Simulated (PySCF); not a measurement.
Molecule: C₄H₉N, SMILES C/C=N\CC.

```xyz
14

C      2.0314    -0.4158    -0.5365
C      1.0905    -0.9515     0.5005
N     -0.1050    -0.6148     0.7462
C     -0.7594     0.4199    -0.0274
C     -2.2292     0.5119     0.3359
H      2.4473    -1.2425    -1.1350
H      1.5679     0.3125    -1.2139
H      2.8894     0.0694    -0.0412
H      1.5129    -1.7441     1.1433
H     -0.6551     0.2366    -1.1143
H     -0.2691     1.3935     0.1630
H     -2.7359     1.2987    -0.2437
H     -2.3473     0.7347     1.4067
H     -2.7350    -0.4454     0.1392
```

Simulated rotational absorption lines between 6 and 18 GHz at 3 K: rigid rotor with the equilibrium constants and dipole of one optimised conformer (PBE0-D3(BJ)/def2-SVP, PySCF 2.14.0), commonest isotopes; no centrifugal distortion, hyperfine structure, internal rotation or nuclear-spin weights; lines within 1 MHz of each other are summed. Lines of different type are drawn apart.

**What are the rotational constants, and what kind of rotor is it?**

Rotational constants A, B, C = 15.10, 2.615, 2.329 GHz; Ray's κ = −0.96, a near-prolate asymmetric top.

**Which dipole components drive the lines?**

|μa|, |μb|, |μc| = 1.30, 1.57, 0.02 D; b-type lines carry 68 % of the intensity in this range.

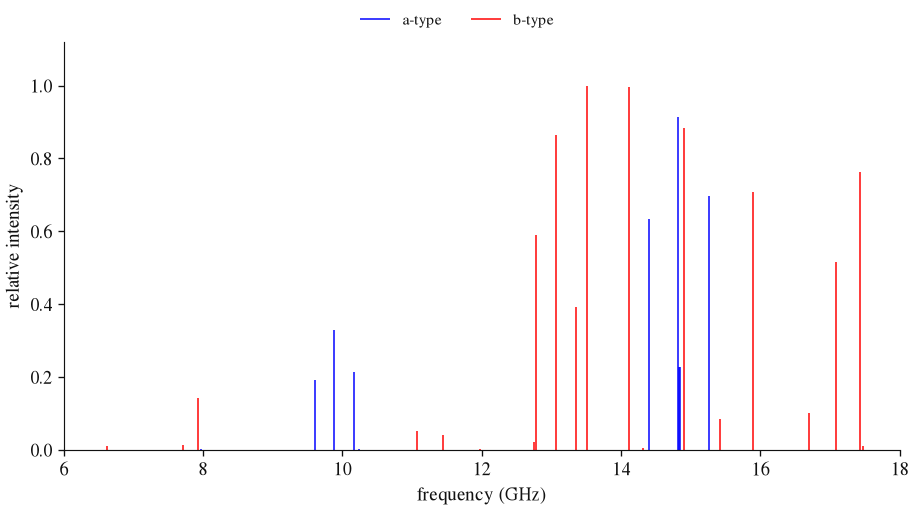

Known limits of this run: coarse grid, loose stop and no frequency check, small forces are noise and the end may be a saddle.

Timing: the PBE0-D3(BJ)/def2-SVP geometry optimisation behind this (14 atoms in its input) needed 47 s on one thread of AMD EPYC, with a peak memory of 0.47 GiB. The host was shared with other jobs, which can slow a run.
